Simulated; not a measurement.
# Au(100) / 1 layer MgO / Ag(100): current against voltage, part 2 of 2

How much leaks through the barrier in Au(100) / 1 layer MgO / Ag(100)?

unnamed code; plane-wave DFT, PBE+D3(BJ), PAW files; relaxation of a short slab with its lowest layers held; PAW set soft_1 (the session's first sound run).

So far. Step 2 (Relaxing the junction's middle): One spacing between layers goes from 2.90 Å at the start to 2.38 Å. The largest force component on a free atom ends at 0.012 eV/Å, under the tolerance of 0.03, after 6 steps.

**3. Current against voltage**

This step: plane-wave DFT, PBE, PAW files; density and current solved under bias between two reservoirs (Landauer), middle relaxed in a short slab, bulk layers laid on; PAW set soft_1.

System of this step: Au(100) / 1 layer MgO / Ag(100). The cell holds 27 atoms: 13 Au, 1 O, 1 Mg and 12 Ag. Its edges and angles: a = 2.884 Å, b = 2.884 Å, c = 66.223 Å, α = 90.0°, β = 90.0°, γ = 90.0°. It derives from MgO and Ag and Au. Regions: left lead, 13 atoms (13 Au); barrier, 2 atoms (1 O and 1 Mg); right lead, 12 atoms (12 Ag). Vacuum lies along c.

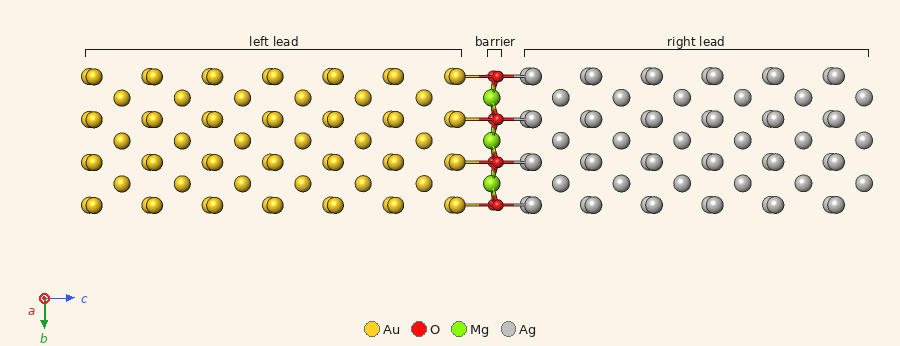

The cell of this step (gold yellow, oxygen red, magnesium green, silver light grey). 1×3×1 cells are drawn. Some periodic images of atoms are drawn too.

input.yaml reads:

```yaml
crystal:
  lattice:
    - [2.8837582304, 0.0, 0.0]
    - [0.0, 2.8837582304, 0.0]
    - [0.0, 0.0, 66.2225082367]
  atoms:
    - { symbol: Au, position: [0.0, 0.0, 0.1057042414] }
    - { symbol: Au, position: [0.5, 0.5, 0.1364962645] }
    - { symbol: Au, position: [0.0, 0.0, 0.1672882875] }
    - { symbol: Au, position: [0.5, 0.5, 0.1980803106] }
    - { symbol: Au, position: [0.0, 0.0, 0.2288723336] }
    - { symbol: Au, position: [0.5, 0.5, 0.2596643567] }
    - { symbol: Au, position: [0.0, 0.0, 0.2904563797] }
    - { symbol: Au, position: [0.5, 0.5, 0.3212484028] }
    - { symbol: Au, position: [0.0, 0.0, 0.3520404258] }
    - { symbol: Au, position: [0.5, 0.5, 0.3828324489] }
    - { symbol: Au, position: [0.0, 0.0, 0.4136244719] }
    - { symbol: Au, position: [0.5, 0.5, 0.4450293641] }
    - { symbol: Au, position: [0.0, 0.0, 0.4764682933] }
    - { symbol: O, position: [0.0, 0.0, 0.518062663] }
    - { symbol: Mg, position: [0.5, 0.5, 0.51409125] }
    - { symbol: Ag, position: [0.0, 0.0, 0.5539325727] }
    - { symbol: Ag, position: [0.5, 0.5, 0.5845712682] }
    - { symbol: Ag, position: [0.0, 0.0, 0.6155437172] }
    - { symbol: Ag, position: [0.5, 0.5, 0.6465161663] }
    - { symbol: Ag, position: [0.0, 0.0, 0.6774886153] }
    - { symbol: Ag, position: [0.5, 0.5, 0.7084610643] }
    - { symbol: Ag, position: [0.0, 0.0, 0.7394335134] }
    - { symbol: Ag, position: [0.5, 0.5, 0.7704059624] }
    - { symbol: Ag, position: [0.0, 0.0, 0.8013784114] }
    - { symbol: Ag, position: [0.5, 0.5, 0.8323508605] }
    - { symbol: Ag, position: [0.0, 0.0, 0.8633233095] }
    - { symbol: Ag, position: [0.5, 0.5, 0.8942957586] }
kpoints:
  mp_grid: { grid: [7, 7, 1] }
hamiltonian:
  xc: pbe
  pseudopotentials: { kind: paw, paw: { folder: soft_1 } }
scf:
  occupations: { method: fermi_dirac, width: 0.1 }
  max_iter: 80
output:
  current_voltage:
    leads: [[4, 6], [21, 23]]
    bias: [0.5, -0.5, 1.0, -1.0]
    kmesh: [20, 20]
    de: 0.036
    electrode_ends: [12, 15]
  write_potential: true
  write_density: true
  volumetric_format: npy
  elf: true
```

Command:

```sh
dft run input.yaml --threads 4 --pin off --max-ram 15360MiB --backend cpu --events-out ev --progress --plain --runs-dir out
```

Numbers of over 12 decimals in the logs are rounded to 6 here.

What it wrote:

```text
[...]
Crystal: 27 atoms, lattice volume = 550.710 Å³
Basis set: ecut = 420 eV, 10729 PW (Γ)
Bands: 295, of which v1, the nominal top of the filled ones, is band 246 counted from 1 (245 counted from 0)
Symmetry: 8 space group operations
[...]
k-points: 10 of 49
[...]
SCF iter   1: F=—  HF=-264554.659684 eV  |F-HF|=—  |Δ(HF+E_count)|=         —  Δρ=7.31e-2  dr2=1.25e2  ethr=3.10e-3  ⟨swp⟩=5.7  Hψ=10620  notcnv=0  defer=135
[...]
SCF iter  10: F=-264545.237286 eV  HF=-264545.237286 eV  |F-HF|=1.01e-8  |Δ(HF+E_count)|=   1.62e-7  Δρ=3.18e-6  dr2=6.20e-8  ethr=2.04e-11  ⟨swp⟩=13.8  Hψ=17810  notcnv=0
SCF 1 converged in 10 iterations: F = -264545.237286 eV  dr2 = 6.20e-8
[...]
bias +0 V, iteration  1: dr2 9.49e-2 eV, mean Fermi level 14.1470 eV
bias +0 V, iteration  2: dr2 1.12e-2 eV, mean Fermi level 14.1424 eV
bias +0 V, iteration  3: dr2 7.38e-4 eV, mean Fermi level 14.1458 eV
bias +0 V, iteration  4: dr2 1.32e-4 eV, mean Fermi level 14.1467 eV
bias +0 V, iteration  5: dr2 9.39e-6 eV, mean Fermi level 14.1473 eV
bias +0 V, iteration  6: dr2 2.26e-7 eV, mean Fermi level 14.1474 eV
bias +0 V, iteration  7: dr2 1.96e-8 eV, mean Fermi level 14.1474 eV
bias +0.5 V, iteration  1: dr2 2.89e1 eV, mean Fermi level 14.1369 eV
bias +0.5 V, iteration  2: dr2 5.05e0 eV, mean Fermi level 14.1392 eV
bias +0.5 V, iteration  3: dr2 3.04e-2 eV, mean Fermi level 14.1418 eV
bias +0.5 V, iteration  4: dr2 6.64e-4 eV, mean Fermi level 14.1422 eV
bias +0.5 V, iteration  5: dr2 3.34e-4 eV, mean Fermi level 14.1426 eV
bias +0.5 V, iteration  6: dr2 1.20e-5 eV, mean Fermi level 14.1424 eV
bias +0.5 V, iteration  7: dr2 1.08e-6 eV, mean Fermi level 14.1424 eV
bias +0.5 V, iteration  8: dr2 7.14e-8 eV, mean Fermi level 14.1424 eV
bias -0.5 V, iteration  1: dr2 4.63e-4 eV, mean Fermi level 14.1524 eV
bias -0.5 V, iteration  2: dr2 1.47e-4 eV, mean Fermi level 14.1550 eV
bias -0.5 V, iteration  3: dr2 8.89e-5 eV, mean Fermi level 14.1555 eV
bias -0.5 V, iteration  4: dr2 1.40e-5 eV, mean Fermi level 14.1558 eV
bias -0.5 V, iteration  5: dr2 7.69e-8 eV, mean Fermi level 14.1558 eV
bias +1 V, iteration  1: dr2 7.58e-3 eV, mean Fermi level 14.1390 eV
bias +1 V, iteration  2: dr2 1.18e-3 eV, mean Fermi level 14.1362 eV
bias +1 V, iteration  3: dr2 3.05e-4 eV, mean Fermi level 14.1367 eV
bias +1 V, iteration  4: dr2 3.08e-5 eV, mean Fermi level 14.1365 eV
bias +1 V, iteration  5: dr2 3.04e-6 eV, mean Fermi level 14.1366 eV
bias +1 V, iteration  6: dr2 3.28e-7 eV, mean Fermi level 14.1366 eV
bias +1 V, iteration  7: dr2 1.61e-8 eV, mean Fermi level 14.1366 eV
bias -1 V, iteration  1: dr2 8.14e-3 eV, mean Fermi level 14.1593 eV
bias -1 V, iteration  2: dr2 1.39e-3 eV, mean Fermi level 14.1609 eV
bias -1 V, iteration  3: dr2 2.34e-4 eV, mean Fermi level 14.1613 eV
bias -1 V, iteration  4: dr2 2.06e-5 eV, mean Fermi level 14.1613 eV
bias -1 V, iteration  5: dr2 1.72e-6 eV, mean Fermi level 14.1613 eV
bias -1 V, iteration  6: dr2 1.43e-7 eV, mean Fermi level 14.1613 eV
bias -1 V, iteration  7: dr2 1.90e-9 eV, mean Fermi level 14.1613 eV
transmission: 274 of 2706 steps passed
transmission: 545 of 2706 steps passed
[...]
transmission: 2706 of 2706 steps passed
WARN: The output density's exchange-correlation potential varies sharply where the density is thin. Do not read a vacuum level from v_tot or v_xc, or from such a field of the output density. On a cell that repeats whose density bears no net charge and no dipole along the vacuum's axis use v_es (v_loc + v_h of the components); under efield.dipole_correction with no amplitude use v_es + v_field, which holds any externa [...]
SCF converged after 10 iterations
Free energy (F): -264545.237286 eV
[...]
Internal energy: -264545.053831 eV  (E = F + TS)
E sigma→0 (E₀):  -264545.145558 eV
Entropy (-TS):   -0.183455 eV (-6.795 meV/atom)
Fermi energy:    14.133058 eV
[...]
--- Band table (eV; the first three rows and the last of 10) ---
  k-point 0: bands = [... 242 lower, 12.0857, 12.1438, 12.1764, 12.1764, 12.3867, 12.3885, 12.3885, 12.4983, ... 45 higher]
  k-point 1: bands = [... 242 lower, 12.0755, 12.1692, 12.2553, 12.3266, 12.3534, 12.4206, 12.4810, 12.7066, ... 45 higher]
  k-point 2: bands = [... 242 lower, 12.2133, 12.2433, 12.2987, 12.3770, 12.7246, 13.0518, 13.6545, 13.9463, ... 45 higher]
  k-point 9: bands = [... 242 lower, 16.4131, 16.5015, 16.6977, 16.8179, 16.9950, 17.0641, 17.3292, 17.4092, ... 45 higher]
--- Current–voltage curve ---
  leads      : [4, 6] from 7.00 to 27.39 and [21, 23] from 38.71 to 59.22 Å, reservoirs outside 19.98 and 46.17
  electrodes : end at 31.55 and 36.68 Å
  density    : 318 bands, filled at a thermal energy of 1.000e-1 eV; current at 300 K
  bias (V)   current (A)   every other point   every other energy   edges, levels   drop (V)   electrons moved   misfit (meV)   iterations
        +0      0.0000e0            0.0000e0             0.0000e0        0.0000e0     +0.000            0.00e0           67.2   7
      +0.5     1.0160e-5           1.0119e-5            1.0159e-5      3.8433e-11     +0.400           6.46e-3           69.9   8
      -0.5    -1.0284e-5          -1.0290e-5           -1.0286e-5      1.0819e-10     -0.403          -6.37e-3           64.7   5
        +1     2.0232e-5           2.0119e-5            2.0235e-5       2.5469e-8     +0.794           1.30e-2           79.4   7
        -1    -2.0519e-5          -2.0422e-5           -2.0519e-5      3.9542e-10     -0.805          -1.25e-2           63.8   7
  At 0 V the conductance is 2.0908e-5 S, 2.5142e14 S/m².
```

Elapsed: 18 min, on 4 threads of Arm Neoverse V1, shared host; peak memory 4.5 GiB.

In the SCF lines HF is the Harris–Foulkes energy and dr2 the Hartree energy of the density residual, in eV; the loop may stop once dr2 is under the threshold and the program's other checks hold. Hψ counts applications of the Hamiltonian.

This run has no spin polarisation although its electron count is odd.

This step gave:

- free energy: -264545.2373 eV
- energy at zero smearing: -264545.1456 eV
- Fermi energy: 14.13 eV
- conductance at 0 V: 2.51e14 S/m²
- conductance at 0 V per cell: 0.2698 G₀
- current at 0.5 V: 1.02e-5 A
- voltage drop at 0.5 V: 0.3996 V
- current at -0.5 V: -1.03e-5 A
- voltage drop at -0.5 V: -0.4026 V
- current at 1 V: 2.02e-5 A
- voltage drop at 1 V: 0.7943 V
- current at -1 V: -2.05e-5 A
- voltage drop at -1 V: -0.8052 V
- cell area: 8.316 Å²
- I/V at the lowest positive bias, per cell: 0.2623 G₀

Cell area 8.316 Å². Table of current through one cell, I by bias:

```tsv
bias (V)	current through one cell, I (μA)
-1.000	-20.5
-0.500	-10.3
0.000	0
0.500	10.2
1.000	20.2
```

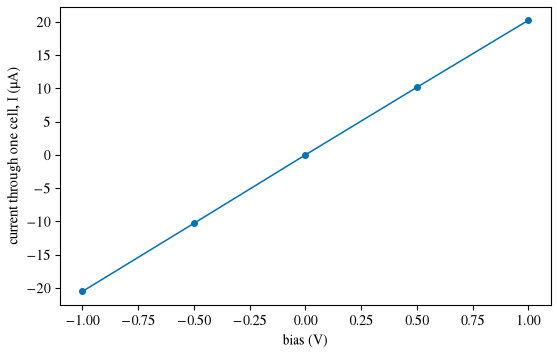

Current through one cell, I against bias.

Curves for up to five of the biases; the window between the two Fermi levels is ±V/2. Transmission per spin, zone mean against energy, zero at the mean Fermi level; read off at these points:

```tsv
energy (eV)	0 V	0.5 V	-0.5 V	1 V	-1 V
-0.60	-	-	-	0.274	0.274
-0.50	-	0.276	0.273	0.286	0.272
-0.43	-	0.273	0.280	0.273	0.271
-0.40	-	0.272	0.270	0.272	0.270
-0.20	0.267	0.264	0.270	0.265	0.266
-0.14	0.268	0.265	0.262	0.264	0.265
-0.04	0.273	0.262	0.265	0.261	0.264
0.00	0.271	0.262	0.265	0.262	0.264
0.20	0.265	0.261	0.264	0.256	0.264
0.25	0.265	0.263	0.265	0.255	0.263
0.40	-	0.261	0.262	0.253	0.263
0.60	-	-	-	0.251	0.257
```

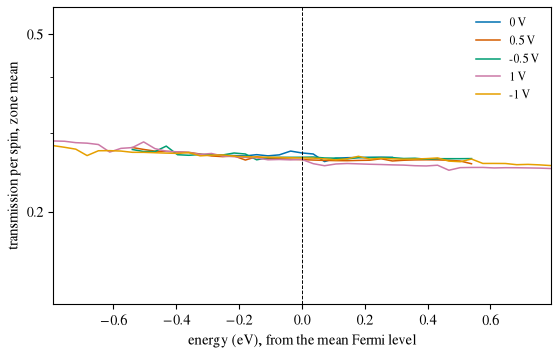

Transmission per spin, zone mean against energy.

Table of open channels of the leads at 0 V, zone mean by energy, zero at the Fermi level:

```tsv
energy (eV)	channels left	channels right
-0.288	0.902	0.892
-0.252	0.902	0.892
-0.216	0.912	0.892
-0.180	0.922	0.892
-0.144	0.932	0.912
-0.108	0.932	0.912
-0.072	0.932	0.932
-0.036	0.943	0.932
0.000	0.953	0.932
0.036	0.953	0.932
0.072	0.922	0.932
0.108	0.943	0.932
0.144	0.953	0.912
0.180	0.963	0.932
0.216	0.963	0.932
0.252	0.963	0.932
0.288	0.983	0.932
```

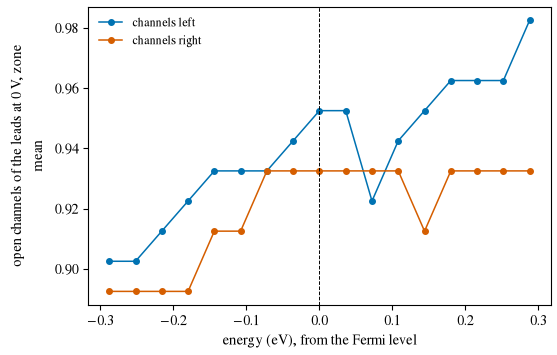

Open channels of the leads at 0 V, zone mean against energy.

Hartree potential energy less that at 0 V, planar mean against z:

```tsv
z (Å)	0.5 V (eV)	-0.5 V (eV)	1 V (eV)	-1 V (eV)
0	-0.0114	0.005	-0.0183	0.0204
10	0.227	-0.226	0.457	-0.454
20	0.191	-0.188	0.378	-0.380
30	0.183	-0.183	0.359	-0.366
40	-0.207	0.208	-0.415	0.411
50	-0.211	0.212	-0.421	0.427
60	-0.252	0.252	-0.503	0.510
```

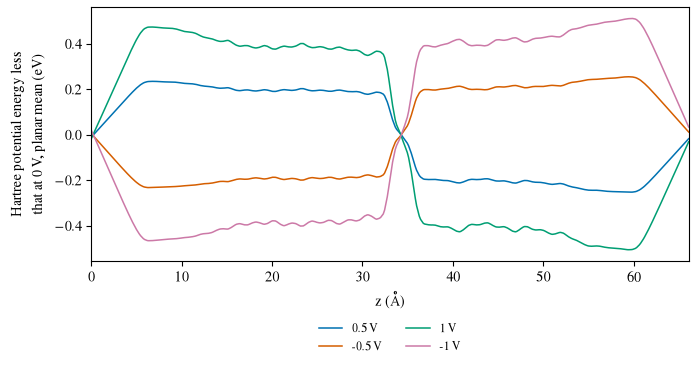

Hartree potential energy less that at 0 V, planar mean against z.

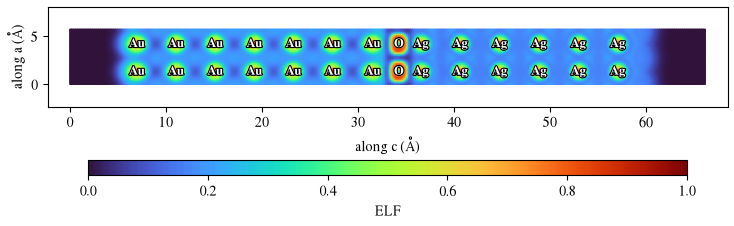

ELF in the ca plane at fractional y = 0.000, with atoms of Au and O and Ag within 0.2 Å of it. It is the smooth field of the valence electrons, not physical close to the nuclei. The map starts off the cell's origin, so that atoms lie inside it.

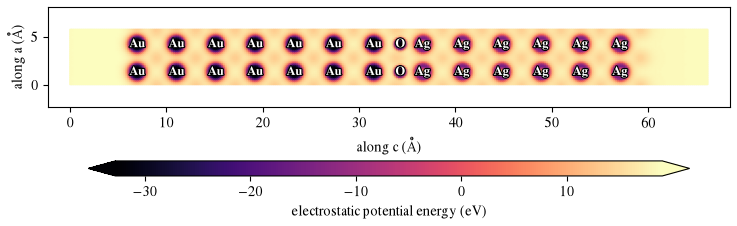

Electrostatic potential energy in the ca plane at fractional y = 0.000, with atoms of Au and O and Ag within 0.2 Å of it. With pseudopotentials it is smooth inside the atoms' cores, unlike the true potential. The map starts off the cell's origin, so that atoms lie inside it.

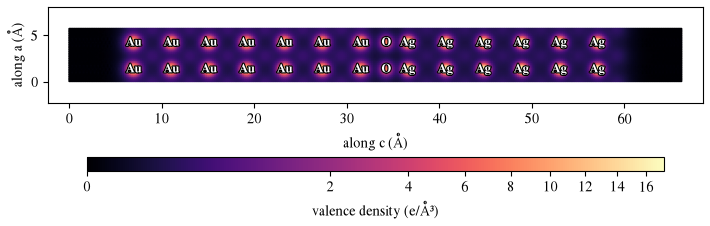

Valence density in the ca plane at fractional y = 0.000, with atoms of Au and O and Ag within 0.2 Å of it. It is the smooth field of the valence electrons, not physical close to the nuclei. The map starts off the cell's origin, so that atoms lie inside it. The colour scale is stretched toward low values.

The biased cycles converged, and the potential of a lead differs from one period to the next by at most 79 meV, more than the few hundredths of an eV wanted.

By hand: at 1 V the transmission averages 0.261 per spin between −V/2 and V/2, so I ≈ G0 T V = 7.748×10⁻⁵ S × 0.261 × 1 V = 2.0e-5 A, against 2.0e-5 A from the program's sum.

**4. Slope of the curve**

This step: plane-wave DFT, PBE, PAW files; density and current solved under bias between two reservoirs (Landauer), differences of the sweep; PAW set soft_1.

The dI/dV by differences by bias:

```tsv
bias (V)	dI/dV by differences (G0 a cell)
-0.750	0.264
-0.250	0.265
0.250	0.262
0.750	0.260
```

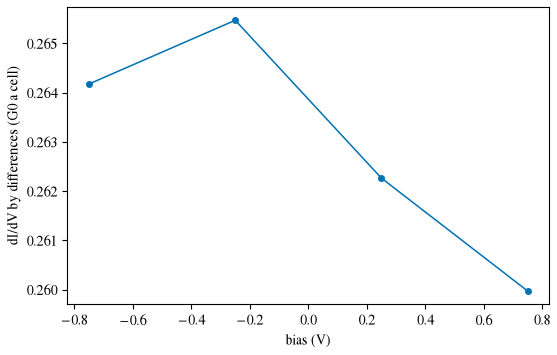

dI/dV by differences, plotted against bias.

Rectification, by row:

```tsv
|V| (V)	I(+V) / |I(-V)|
0.5	0.9879
1	0.986
```

**5. What came out**

| Item | Value |
| --- | --- |
| conductance at 0 V | 2.5e14 S/m² |
| current density at -1 V | -2.47e14 A/m² |
| current density at -0.5 V | -1.24e14 A/m² |
| current density at 0.5 V | 1.22e14 A/m² |
| current density at 1 V | 2.43e14 A/m² |
| voltage drop at 1 V | 0.794 V |

The junction passes 2.4e14 A/m² at 1 V and has a conductance of 2.5e14 S/m² at 0 V. With 0.27 G0 per surface cell the junction lies between tunnelling and contact. 79.4 % of the bias falls between the cuts in the two leads at 1 V, the rest at the reservoirs. From 0.5 to 1 V in size, I/V changes by a factor of 1.00 on the positive branch (near linear) and 1.00 on the negative one (near linear). At ±1 V the two directions differ by 1.4 % (1.5 % on the half mesh), too little to show a rectification. The leads' potential fails to repeat by up to 79 meV, more than the few hundredths of an eV wanted. On every other k-point the current differs by up to 0.56 % (at 1 V), a sign, though no proof, that the mesh serves. So thin a layer is no tunnel barrier yet. Spin-orbit coupling is left out, which matters for Au. The MgO is strained by -3.2 % in plane.

[Logs are printed without paths, hosts, clocks, repeated set-up lines and the standing remarks that a program may print on its own settings, such as how far it seeks lower states.]

[Hosts, paths, dates, database ids (printed as entryN), source tags and the programs' standing remarks are cut or masked in the printed files.]
